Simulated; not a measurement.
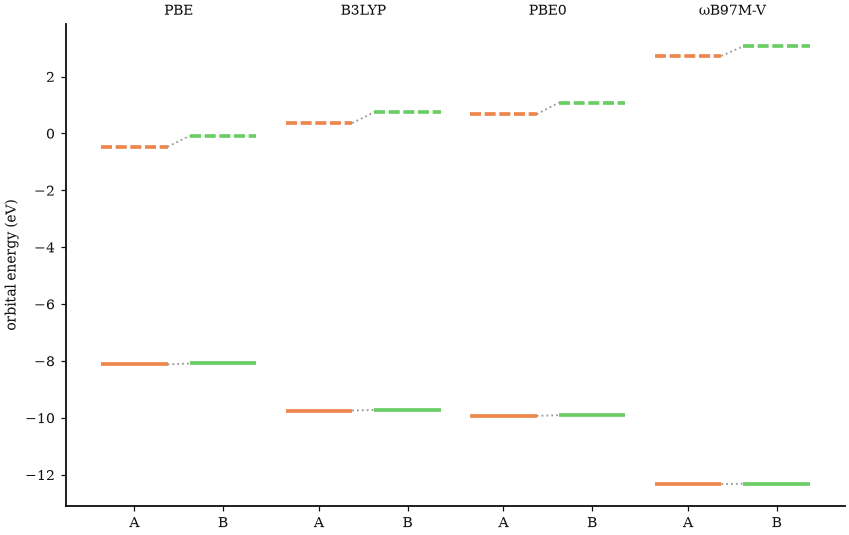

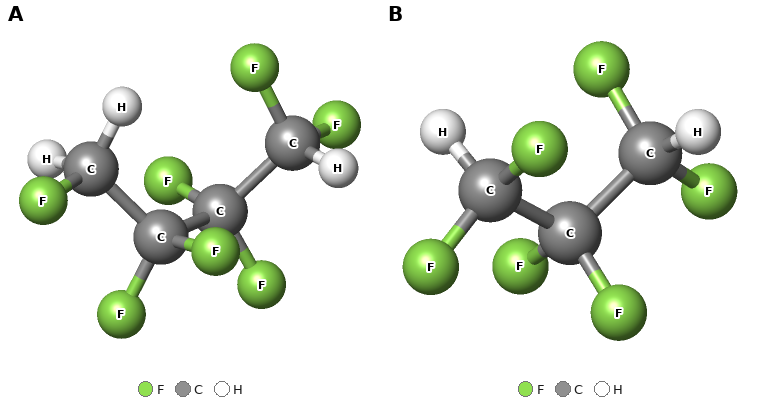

One change: A, C₄H₃F₇ (SMILES FCC(F)(F)C(F)(F)C(F)F), becomes B, C₃H₂F₆ (SMILES FC(F)C(F)(F)C(F)F). CH₂F (bound through C) on C is replaced by H. HOMO (solid) and LUMO (dashed) computed in def2-TZVPP at PBE0-D4/def2-TZVP geometries, both minima by their frequencies, gas phase. Empty levels above zero depend strongly on the basis.

Q: What does the change do to HOMO and LUMO?

A: PBE: the HOMO rises by 0.03 eV, the LUMO rises by 0.39 eV, and the separation goes from 7.65 to 8.01 eV. B3LYP: the HOMO rises by 0.02 eV, the LUMO rises by 0.39 eV, and the separation goes from 10.10 to 10.47 eV. PBE0: the HOMO rises by 0.02 eV, the LUMO rises by 0.40 eV, and the separation goes from 10.60 to 10.99 eV. ωB97M-V: the HOMO rises by 0.02 eV, the LUMO rises by 0.34 eV, and the separation goes from 15.05 to 15.38 eV.

Q: Do the functionals agree on the effect?

A: They agree on the direction for both levels; the HOMO shift lies between 0.02 and 0.03 eV and the LUMO shift between 0.34 and 0.40 eV, while the separations themselves differ by up to 7.4 eV between functionals.

Known limits of this run: one conformer of each flexible molecule.
